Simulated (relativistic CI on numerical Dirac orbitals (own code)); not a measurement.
**Relativistic CI calculation for Cm⁴⁺**

Cm⁴⁺. Computed at this level: Dirac-Coulomb-Breit CI, KLI orbitals optimised for each configuration, model QED (radiative potential, 1s self-energy scaled to tabulated hydrogen-like ionisation energies), valence Slater integrals scaled by 0.85, P86 correlation energy added to each configuration (relativistic CI on numerical Dirac orbitals, in-house).

Input file:
```
atom Cm  Z=96  charge=4  electrons=92
nucleus A=247  rms_radius_fm=5.8153
hamiltonian dirac-coulomb  breit=on  qed=on  c_scale=1
orbitals kli  potential=per-configuration
slater_scale 0.85
correlation p86
mixing on
configurations
  [Rn] 5f6
  [Rn] 5f5 7s
  [Rn] 5f5 7p
  [Rn] 5f5 8s
end
```

Hardware: 1 CPU thread, shared host.

Launched within a batch (the task file carries these settings):
```bash
python <driver script> task.json out
```

The program writes its results to a structured record and prints no log; tables and figures of this report are taken from that record.

The lowest 30 levels:

| Configuration | Level | E (cm⁻¹) | LS purity (%) | Landé g | Lifetime (s; – stable or not computed) |
| --- | --- | --- | --- | --- | --- |
| 5f⁶ | [(5f₅/₂)⁶] J = 0 | 0 | 44 | – | – |
| 5f⁶ | ⁷F₁ | 3,414 | 64 | 1.497 | 3.5×10⁻¹ |
| 5f⁶ | ⁷F₂ | 6,654 | 78 | 1.483 | 3.1×10⁻¹ |
| 5f⁶ | ⁷F₃ | 9,430 | 84 | 1.472 | 4.8×10⁻¹ |
| 5f⁶ | ⁷F₄ | 11,790 | 84 | 1.463 | 8.8×10⁻¹ |
| 5f⁶ | ⁷F₅ | 13,710 | 78 | 1.451 | 2.2×10⁰ |
| 5f⁶ | J = 0 (even, mixed) | 14,780 | 47 | – | 1.5×10⁻² |
| 5f⁶ | ⁷F₆ | 14,840 | 63 | 1.414 | 2.1×10¹ |
| 5f⁶ | J = 1 (even, mixed) | 20,380 | 46 | 1.446 | 1.7×10⁻² |
| 5f⁶ | [(5f₅/₂)⁵ 5f₇/₂] J = 6 | 22,190 | 39 | 0.906 | 1.5×10⁻¹ |
| 5f⁶ | ⁵D₂ | 25,610 | 68 | 1.415 | 2.1×10⁻² |
| 5f⁶ | J = 2 (even, mixed) | 26,050 | 43 | 0.649 | 3.0×10⁻² |
| 5f⁶ | J = 3 (even, mixed) | 27,140 | 32 | 0.825 | 3.1×10⁻² |
| 5f⁶ | [(5f₅/₂)⁴ (5f₇/₂)²] J = 7 | 27,210 | 62 | 0.977 | 1.5×10⁻¹ |
| 5f⁶ | J = 5 (even, mixed) | 27,650 | 26 | 1.064 | 3.4×10⁻² |
| 5f⁶ | J = 4 (even, mixed) | 28,270 | 33 | 0.971 | 3.2×10⁻² |
| 5f⁶ | J = 6 (even, mixed) | 28,670 | 28 | 1.088 | 3.7×10⁻² |
| 5f⁶ | ⁵D₃ | 30,060 | 55 | 1.334 | 5.4×10⁻² |
| 5f⁶ | ⁵L₈ | 30,290 | 70 | 1.049 | 6.6×10⁻¹ |
| 5f⁶ | [(5f₅/₂)⁴ (5f₇/₂)²] J = 10 | 31,600 | 52 | 1.128 | 7.0×10⁸ |
| 5f⁶ | ⁵L₉ | 32,200 | 73 | 1.112 | 2.9×10⁰ |
| 5f⁶ | J = 4 (even, mixed) | 32,280 | 28 | 1.168 | 1.5×10⁻¹ |
| 5f⁶ | J = 0 (even, mixed) | 32,930 | 53 | – | 1.2×10⁻² |
| 5f⁶ | J = 2 (even, mixed) | 33,310 | 30 | 1.057 | 2.5×10⁻² |
| 5f⁶ | [(5f₅/₂)³ (5f₇/₂)³] J = 7 | 33,640 | 41 | 1.163 | 8.8×10⁻² |
| 5f⁶ | J = 5 (even, mixed) | 33,740 | 22 | 1.047 | 6.3×10⁻² |
| 5f⁶ | J = 3 (even, mixed) | 33,790 | 50 | 1.069 | 2.1×10⁻² |
| 5f⁶ | J = 3 (even, mixed) | 34,850 | 38 | 0.956 | 1.8×10⁻² |
| 5f⁶ | [(5f₅/₂)⁴ (5f₇/₂)²] J = 4 | 34,960 | 36 | 0.906 | 5.4×10⁻² |
| 5f⁶ | J = 6 (even, mixed) | 35,220 | 22 | 1.119 | 4.0×10⁻² |

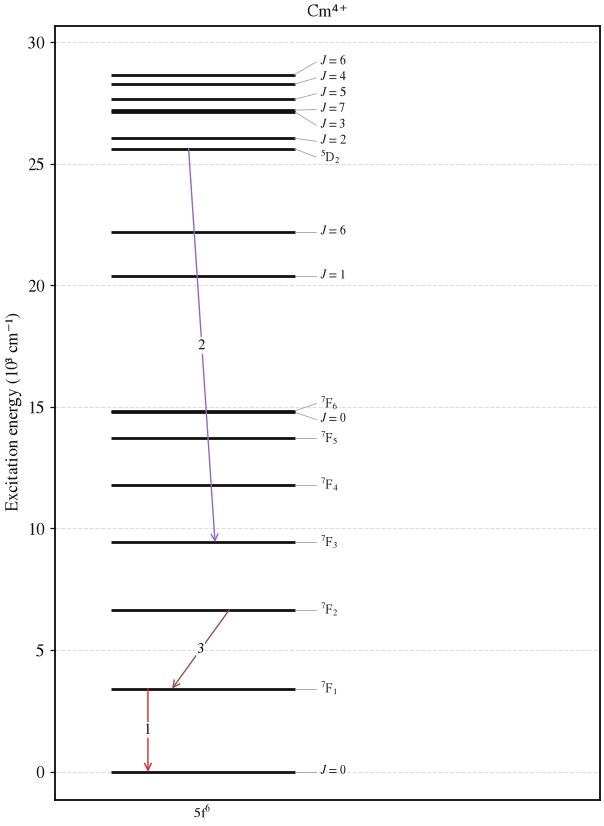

Levels of Cm⁴⁺ (curium, Z = 96) with 3 numbered transitions. Rates are at computed energies.

| No. | Upper | Lower | Type | λ (vacuum) | A (s⁻¹) |
| --- | --- | --- | --- | --- | --- |
| 1 | 5f⁶ ⁷F₁ | 5f⁶ [(5f₅/₂)⁶] J = 0 | M1 | 2929 nm | 2.8 |
| 2 | 5f⁶ ⁵D₂ | 5f⁶ ⁷F₃ | M1 | 617.9 nm | 39 |
| 3 | 5f⁶ ⁷F₂ | 5f⁶ ⁷F₁ | M1 | 3086 nm | 3.2 |

Line 2 has the largest rate; it falls in the visible region.

Results in brief:

- outcome: converged
- lowest level: 5f⁶ [(5f₅/₂)⁶] J = 0
- first excited level: 5f⁶ ⁷F₁, 3,414 cm⁻¹
- ionisation energy: 54.008 eV
- levels computed: 2255
- SCF iterations: 42
- wall time: 2.1 s

Remarks:

To bear in mind: configurations can be misplaced by up to about 7 % of their energy; only a limited list of configurations is included, so lower levels can be missing; not all moves of one electron into or out of the f shell are listed, so low levels are missing.
